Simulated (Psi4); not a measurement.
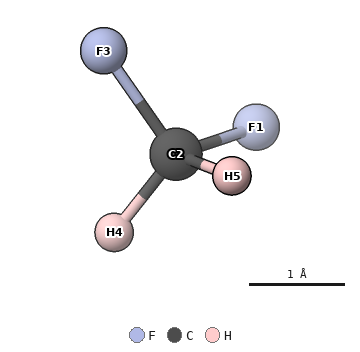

*The structure (ball-and-stick view, seen at a tilt; atoms are numbered from 1 in the order of the input).*

Bond lengths as drawn: C–F 1.35 Å and C–H 1.09 Å.

**CH$_{2}$F$_{2}$: single-point calculation**

CH$_{2}$F$_{2}$, SMILES FCF, computed with PBE/def2-SVPD, RKS (Psi4 1.11).

The geometry comes from this level: PBE0-D4/def2-TZVP.

## The input (job.inp)
```
memory 1600 mb

molecule {
  0 1
  F     -1.073300     0.191200     0.698300
  C      0.010100    -0.016900    -0.082300
  F      1.090500    -0.179200     0.713200
  H     -0.142700    -0.932900    -0.659500
  H      0.165300     0.864200    -0.711100
  units angstrom
  symmetry c1
}

set {
  basis def2-SVPD
  scf_type df
  guess sap
}

e, wfn = energy('pbe', return_wfn=True)
```

Run on 1 thread of Intel Xeon (Granite Rapids), 176 GiB of memory available, shared host.

Launch command:
```bash
psi4 job.inp job.out -n 1
```

## Output
```
Psi4 1.11 release

   => Loading Basis Set <=

    Name: DEF2-SVPD
    Role: ORBITAL
    Keyword: BASIS

         ---------------------------------------------------------
                                   SCF
                              RKS Reference
                        1 Threads,   1525 MiB Core
         ---------------------------------------------------------

  ==> Geometry <==

    Molecular point group: c1
    Full point group: C1

    Geometry (in Angstrom), charge = 0, multiplicity = 1:

       Center              X                  Y                   Z               Mass
    ------------   -----------------  -----------------  -----------------  -----------------
         F           -1.082350704635     0.192047042128     0.228271803451    18.998403162730
         C            0.001049295365    -0.016052957872    -0.552328196549    12.000000000000
         F            1.081449295365    -0.178352957872     0.243171803451    18.998403162730
         H           -0.151750704635    -0.932052957872    -1.129528196549     1.007825032230
         H            0.156249295365     0.865047042128    -1.181128196549     1.007825032230

  Running in c1 symmetry.

  Rotational constants: A =      1.66146  B =      0.35522  C =      0.31074 [cm^-1]
  Rotational constants: A =  49809.34438  B =  10649.09100  C =   9315.63596 [MHz]
  Nuclear repulsion =   77.468210530799951

  Charge       = 0
  Multiplicity = 1
  Electrons    = 26
  Nalpha       = 13
  Nbeta        = 13

  ==> Algorithm <==

  SCF Algorithm Type is DF.
  DIIS enabled.
  MOM disabled.
  Fractional occupation disabled.
  Guess Type is SAP.
  Energy threshold   = 1.00e-06
  Density threshold  = 1.00e-06
  Integral threshold = 1.00e-12

  ==> Primary Basis <==

  Basis Set: DEF2-SVPD
    Blend: DEF2-SVPD
    Number of shells: 34
    Number of basis functions: 82
    Number of Cartesian functions: 88
    Spherical Harmonics?: true
    Max angular momentum: 2

  ==> DFT Potential <==

   => LibXC <=

    Version 7.1.2

   => Composite Functional: PBE <=

    PBE GGA Exchange-Correlation Functional

    Deriv               =              1
    GGA                 =           TRUE
    Meta                =          FALSE

    Exchange Hybrid     =          FALSE
    MP2 Hybrid          =          FALSE

   => Exchange Functionals <=

    1.0000     XC_GGA_X_PBE

   => Correlation Functionals <=

    1.0000     XC_GGA_C_PBE

   => LibXC Density Thresholds  <==

    XC_GGA_C_PBE:  1.00E-12
    XC_GGA_X_PBE:  1.00E-15

   => Molecular Quadrature <=

    Radial Scheme          =       TREUTLER
    Pruning Scheme         =           NONE
    Nuclear Scheme         =       TREUTLER

    Blocking Scheme        =         OCTREE
    BS radius alpha        =              1
    Pruning alpha          =              1
    Radial Points          =             75
    Spherical Points       =            302
    Total Points           =         109848
    Total Blocks           =            877
    Max Points             =            256
    Max Functions          =             81
    Weights Tolerance      =       1.00E-15

   => Loading Basis Set <=

    Name: (DEF2-SVPD AUX)
    Role: JKFIT
    Keyword: DF_BASIS_SCF

  ==> Integral Setup <==

  DFHelper Memory: AOs need 0.015 GiB; user supplied 0.868 GiB.
  SCF_SUBTYPE=INCORE selected. In-core MEM_DF algorithm will be used.
  Using in-core AOs.

  ==> MemDFJK: Density-Fitted J/K Matrices <==

    J tasked:                   Yes
    K tasked:                    No
    wK tasked:                   No
    Memory [MiB]:               888
    Algorithm:                 Core
    Schwarz Cutoff:           1E-12
    Mask sparsity (%):       0.0297
    Fitting Condition:        1E-10

   => Auxiliary Basis Set <=

  Basis Set: (DEF2-SVPD AUX)
    Blend: DEF2-UNIVERSAL-JKFIT
    Number of shells: 87
    Number of basis functions: 265
    Number of Cartesian functions: 315
    Spherical Harmonics?: true
    Max angular momentum: 4

  Cached 100.0% of DFT collocation blocks in 0.250 [GiB].

  Minimum eigenvalue in the overlap matrix is 6.3210299689E-04.
  Reciprocal condition number of the overlap matrix is 8.3197798524E-05.
    Using symmetric orthogonalization.

  ==> Pre-Iterations <==

  ==> SAP guess <==

   => Molecular Quadrature <=

    Radial Scheme          =       TREUTLER
    Pruning Scheme         =           NONE
    Nuclear Scheme         =       TREUTLER

    Blocking Scheme        =         OCTREE
    BS radius alpha        =              1
    Pruning alpha          =              1
    Radial Points          =             75
    Spherical Points       =            302
    Total Points           =         109849
    Total Blocks           =            878
    Max Points             =            256
    Max Functions          =             81
    Weights Tolerance      =       1.00E-15

   -------------------------------------------------------
    Irrep   Nso     Nmo     Nalpha   Nbeta   Ndocc  Nsocc
   -------------------------------------------------------
     A         82      82      13      13      13       0
   -------------------------------------------------------
    Total      82      82      13      13      13       0
   -------------------------------------------------------

  ==> Iterations <==

                           Total Energy        Delta E     RMS |[F,P]|

   @DF-RKS iter   1:  -238.02546561253089   -2.38025e+02   1.35924e-02 DIIS/ADIIS
   @DF-RKS iter   2:  -237.78555910531855    2.39907e-01   1.46983e-02 DIIS/ADIIS
   @DF-RKS iter   3:  -238.57696781989983   -7.91409e-01   1.60212e-03 DIIS/ADIIS
   @DF-RKS iter   4:  -238.57736762623236   -3.99806e-04   1.52066e-03 DIIS/ADIIS
   @DF-RKS iter   5:  -238.58234819232041   -4.98057e-03   1.17370e-04 DIIS/ADIIS
   @DF-RKS iter   6:  -238.58238425218184   -3.60599e-05   1.59085e-05 DIIS
   @DF-RKS iter   7:  -238.58238498109307   -7.28911e-07   8.02762e-07 DIIS
  Energy and wave function converged.

  ==> Post-Iterations <==

   Electrons on quadrature grid:
      Ntotal   =   26.0000100626 ; deviation = 1.006e-05

    Orbital Energies [Eh]
    ---------------------

    Doubly Occupied:

       1A    -24.291785     2A    -24.291759     3A    -10.058643
       4A     -1.151490     5A     -1.092569     6A     -0.639896
       7A     -0.501695     8A     -0.500507     9A     -0.500490
      10A     -0.373208    11A     -0.370010    12A     -0.356127
      13A     -0.301504

    Virtual:

      14A      0.005267    15A      0.034829    16A      0.051407
      17A      0.057243    18A      0.104403    19A      0.129700
      20A      0.141429    21A      0.143007    22A      0.143771
      23A      0.169882    24A      0.203627    25A      0.233140
      26A      0.268614    27A      0.280855    28A      0.284558
      29A      0.285481    30A      0.318190    31A      0.369797
      32A      0.374222    33A      0.389935    34A      0.398959
      35A      0.407791    36A      0.482624    37A      0.489347
      38A      0.582914    39A      0.593891    40A      0.615197
      41A      0.643070    42A      0.689356    43A      0.712770
      44A      0.719424    45A      0.727416    46A      0.759423
      47A      0.761968    48A      0.853944    49A      0.929223
      50A      0.932900    51A      0.940362    52A      1.006620
      53A      1.023990    54A      1.428141    55A      1.449137
      56A      1.532931    57A      1.558688    58A      1.603356
      59A      1.654540    60A      1.671507    61A      1.851731
      62A      1.885473    63A      1.945106    64A      1.949957
      65A      1.978823    66A      2.098736    67A      2.166444
      68A      2.174607    69A      2.265529    70A      2.309056
      71A      2.744817    72A      2.875984    73A      3.205141
      74A      3.227045    75A      3.242964    76A      3.269511
      77A      3.277578    78A      3.326395    79A      3.428051
      80A      3.509977    81A      3.708708    82A      3.826435

    Final Occupation by Irrep:
              A
    DOCC [    13 ]
    NA   [    13 ]
    NB   [    13 ]

  @DF-RKS Final Energy:  -238.58238498109307

   => Energetics <=

    Nuclear Repulsion Energy =             77.4682105307999507
    One-Electron Energy =                -484.1375673993977671
    Two-Electron Energy =                 194.8711069109334062
    DFT Exchange-Correlation Energy =     -26.7841350234286750
    Empirical Dispersion Energy =           0.0000000000000000
    VV10 Nonlocal Energy =                  0.0000000000000000
    Total Energy =                       -238.5823849810930710

Computation Completed

Properties will be evaluated at   0.000000,   0.000000,   0.000000 [a0]

Properties computed using the SCF density matrix

 Multipole Moments:

 ------------------------------------------------------------------------------------
     Multipole            Electronic (a.u.)      Nuclear  (a.u.)        Total (a.u.)
 ------------------------------------------------------------------------------------

 L = 1.  Multiply by 2.5417464519 to convert [e a0] to [Debye]
 Dipole X            :         -0.0037177            0.0050676            0.0013499
 Dipole Y            :          0.0549269           -0.0757344           -0.0208075
 Dipole Z            :          1.8955266           -2.6109082           -0.7153816
 Magnitude           :                                                    0.7156854

 ------------------------------------------------------------------------------------

	total time  =          2 seconds =       0.03 minutes

    Psi4 run time: 0:00:02.20
```

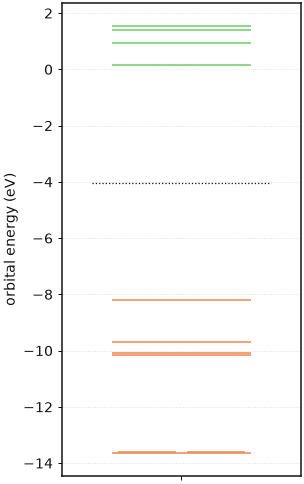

*Orbital energies near the frontier; the dotted line parts filled from empty levels, and levels within 0.02 eV of each other stand side by side.*

Highest filled −8.20 eV, lowest empty 0.14 eV, 8.34 eV apart.

## Summary

| quantity | value |
| --- | --- |
| outcome | converged |
| total energy | −238.582385 hartree |
| basis functions | 82 |
| HOMO | −8.20 eV |
| LUMO | 0.14 eV |
| dipole moment | 1.82 D |
| wall time | 3.3 s |
| peak memory | 0.47 GiB |
